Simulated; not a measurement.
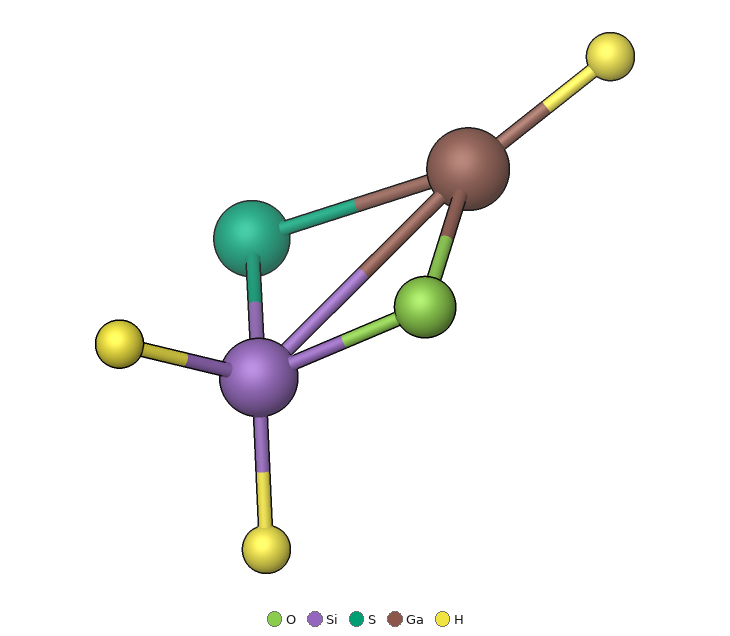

Starting geometry of the run.

Input file:

```yaml
crystal:
  periodic: [false, false, false]
  atoms:
    - {symbol: O, position_ang: [-1.130076, 0.213973, -0.251151]}
    - {symbol: Si, position_ang: [0.036739, 0.693285, 0.807978]}
    - {symbol: S, position_ang: [1.651031, -0.561973, 0.081262]}
    - {symbol: Ga, position_ang: [-0.108911, -0.987606, -1.176044]}
    - {symbol: H, position_ang: [0.376272, 2.132445, 0.684635]}
    - {symbol: H, position_ang: [-0.296572, 0.378619, 2.219211]}
    - {symbol: H, position_ang: [-0.528472, -1.868733, -2.365881]}
basis:
  gaussian: {orbitals: "6-31G*"}
hamiltonian: {xc: {name: r2SCAN}, dispersion: rvv10}
md: {timestep: 2 fs, n_steps: 30, ensemble: nvt_langevin, temperature: 1500, initial_velocities: maxwell_boltzmann, friction: 0.01, seed: 231}
```

Command:

```sh
dft run in.yaml --threads 2 --pin off --events-out ev --progress --plain --max-ram 4352MiB
```

What the program printed (its end):

```
mean field -73174.93061344 eV, -2689.1291002943 hartree, gradient 2.0e-5 eV, S^2 0.000000; 1 other end points of the search recorded, 0 dependent functions left out
the calculation of the forces begins
reference -73174.93062845 eV, -2689.1291008460 hartree; 36, 36 occupied and 58, 58 virtual orbitals, 1075 factors
md step    30: t =    60.00 fs  T =  1477.2 K  F+E_penalty+E_count = -73174.93061344 eV  E_kin = 1.336644 eV  (30 SCF iters)
Total energy: -73174.93062845 eV, -2689.1291008460 hartree
Atom 0 at    -1.157538     0.055241    -0.116280 Å, force    -1.879163     1.345053     0.431335 eV/Å
Atom 1 at    -0.043927     1.143996     0.430839 Å, force     1.897079    -1.573915    -2.085405 eV/Å
Atom 2 at     1.745061    -0.271925    -0.031403 Å, force    -2.179735     0.294916    -0.410735 eV/Å
Atom 3 at    -0.290233    -1.191516    -0.981089 Å, force     2.102390    -0.675225    -0.434770 eV/Å
Atom 4 at     0.093247     2.434709    -0.276792 Å, force    -0.043686    -0.021846    -0.464282 eV/Å
Atom 5 at    -0.255276     1.526044     1.743482 Å, force    -0.263571     0.276827     2.409381 eV/Å
Atom 6 at    -0.897162    -2.217756    -2.040672 Å, force     0.366685     0.354189     0.554476 eV/Å
Dipole moment:    -0.368681    -0.127073    -0.183143 e Å
```

The run converged.

Run time: the calculation behind this (7 atoms in its input) took 3.8 min of wall time on 2 threads of Arm Neoverse V1. The host was shared with other jobs. The program was a development build.
